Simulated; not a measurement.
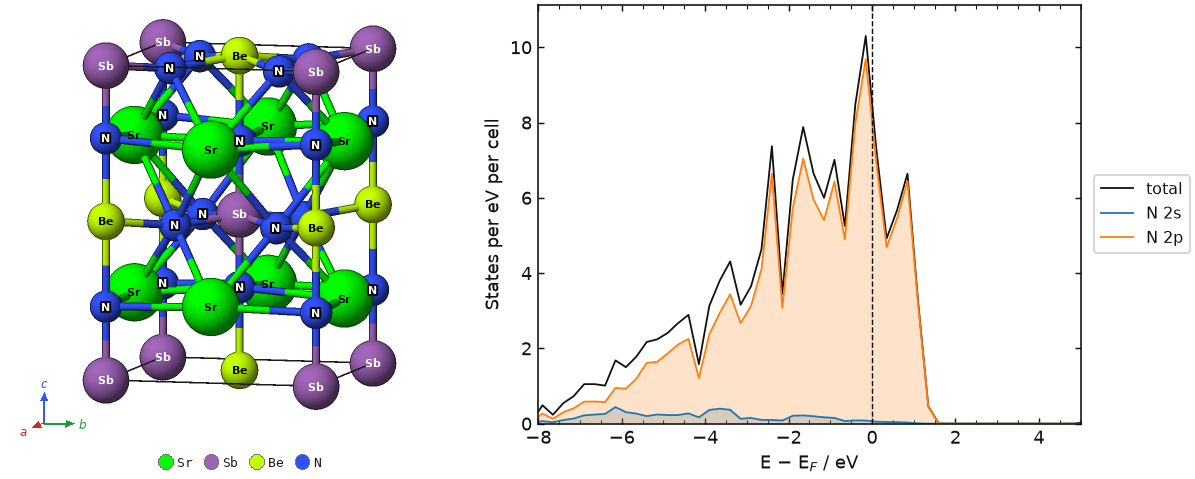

Density of states, beside the structure. Energies are counted from the Fermi level. The partial curves are projected on Löwdin-orthogonalised atomic shells.

Structure: Sr₂BeSbN₆, space group I4mm, 10 atoms in the cell; a = 5.43 Å, b = 5.43 Å, c = 5.51 Å, α = 60.47°, β = 60.47°, γ = 90.00°.

Computed with an electronic-structure code: DFT with LDA, PAW plane waves, spin-orbit coupling, 5×5×6 k mesh, Fermi-Dirac smearing of 0.1 eV.

Metal or insulator, and how many states lie at the Fermi level?

It is a metal. The density of states at the Fermi level is about 8.8 per eV and cell (mean within 0.25 eV), or 0.88 per atom.

Where is the tallest peak in the window, and which states make it?

The tallest peak in the window is at −0.2 eV; by projected weight it is N 2p almost alone.

Which states dominate at the Fermi level?

By projected weight, the states within 0.3 eV of the Fermi level are N 2p almost alone.

The structure was built from a prototype or by substitution, so it need not be a known phase. The atoms aren't at rest in this cell (largest force 7.4 eV/Å), so the relaxed material can differ. The cell is at 20 GPa in this functional.

The run behind this (10 atoms in its input) took 68 s on 4 threads (processor not recorded). The program was a development build.
